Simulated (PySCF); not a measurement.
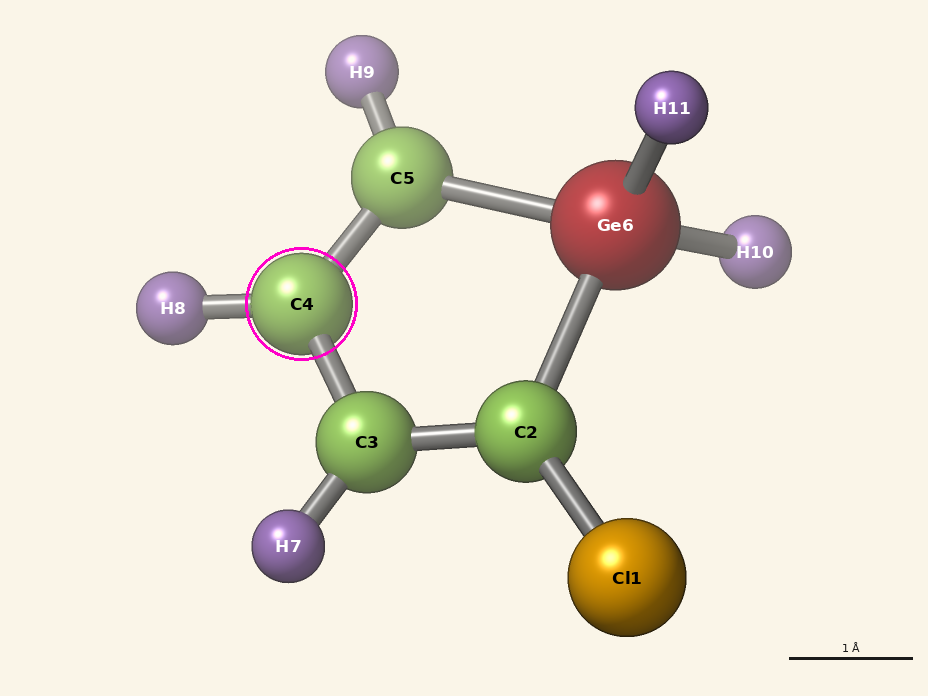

Orthographic view. Distant atoms are faded towards the background colour. The geometry was computed by an optimisation with PBE0-D3(BJ)/def2-SVP. No frequency run is at hand to confirm it as a minimum.

### Name the neighbours of the circled atom.

The circled atom is C4; it is bonded to C3, C5, H8.

### Which atom is nearest the viewer?

Cl1, 1.6 Å in front of the mean position.

### Of Ge6 and H11, which is nearer the viewer?

H11; the bond to Ge6 points away from the viewer, so it looks shorter than its 1.54 Å.

### What is the shortest path along bonds from the circled atom to H10?

C4–C5–Ge6–H10, 3 bonds; through space the two are 3.75 Å apart.

Cost: the PBE0-D3(BJ)/def2-SVP geometry optimisation behind this (11 atoms in its input) took 63 s on one thread of Arm Neoverse V1, with a peak memory of 0.51 GiB. The host was shared, so the time is rough.
